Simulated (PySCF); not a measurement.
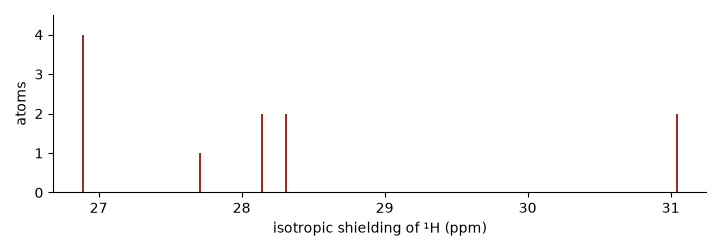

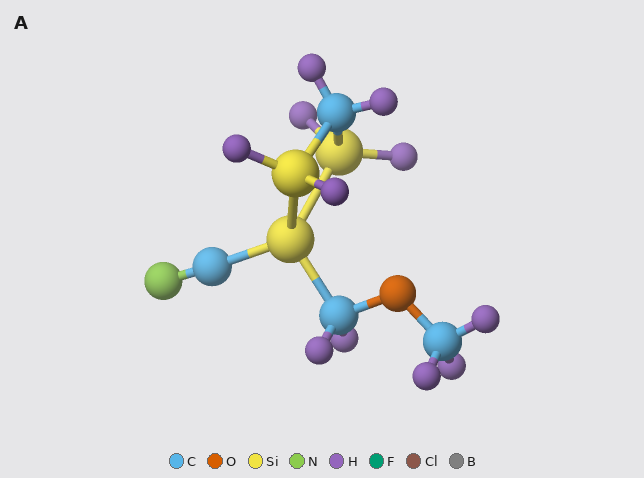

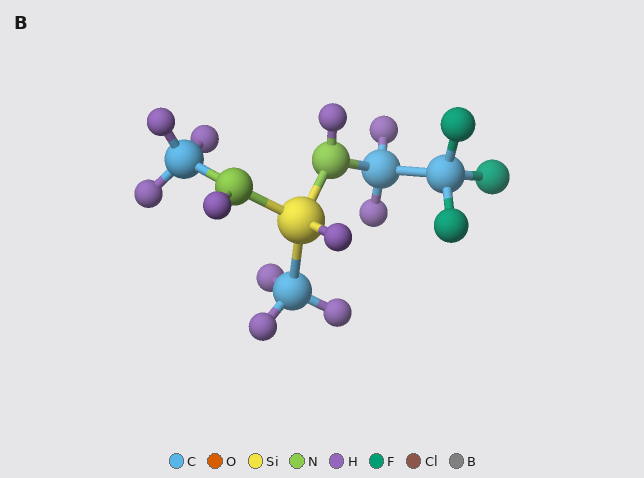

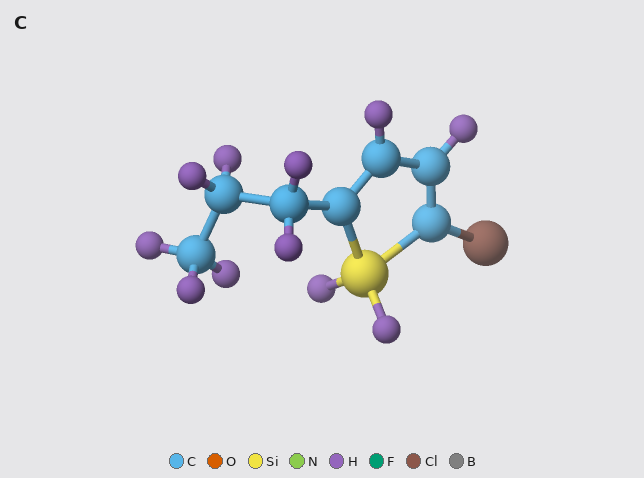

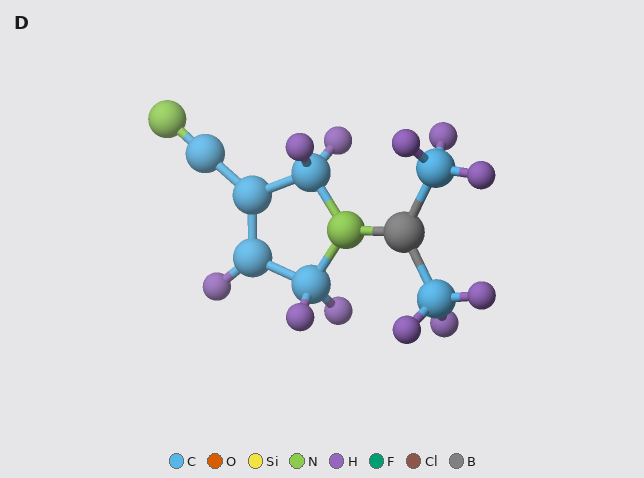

The sticks are computed shieldings of one of the molecules, for one fixed geometry (GFN2-xTB) with near-equal lines merged to their mean. Low shielding means a high chemical shift. Method: GIAO PBE0/pcSseg-1 NMR shielding, non-relativistic, gas phase (PySCF 2.14.0).

Which molecule gives this pattern?

Answer. A, `COC[Si]1(C#N)[SiH2]C[SiH2]1`. Its 11 H atoms give lines at 26.89 (4 atoms), 27.71, 28.14 (2 atoms), 28.31 (2 atoms), 31.04 (2 atoms) ppm.

The geometry is semi-empirical. Around B, Si such bond lengths and angles can be off by a tenth of an ångström or more and by several degrees, and values that hang on the shape move with them.

Cost: 4 timed runs behind this (PBE0/pcSseg-1 NMR shielding; inputs of 20 to 21 atoms) took 47 to 83 s of wall time each, on one thread of Arm Neoverse N1 or Arm Neoverse V2. The hosts were shared, so the times are rough.
